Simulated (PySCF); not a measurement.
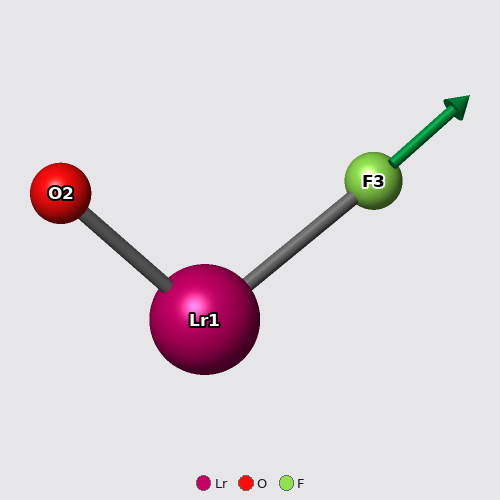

The arrows show one normal mode. Charge 0, singlet. Harmonic vibrations computed with RKS-based PBE0, Lr Stuttgart RSC 1997 with ECP60, O def2-SVP, F def2-SVP; scalar-relativistic core potentials; density fitting (PySCF 2.14.0) at a stationary point of the same level.

Question: What kind of motion is it?

Answer: Mostly Lr–F stretching.

Question: At what wavenumber does it lie?

Answer: 569 cm⁻¹, symmetry a' in Cs, infrared intensity 95 km/mol; it is mode 2 of 3 counted from the lowest.

The search tried a few shapes and spins; others may lie lower.

The PySCF run behind this (3 atoms in its input) took 1.7 min on 4 threads (processor not recorded).
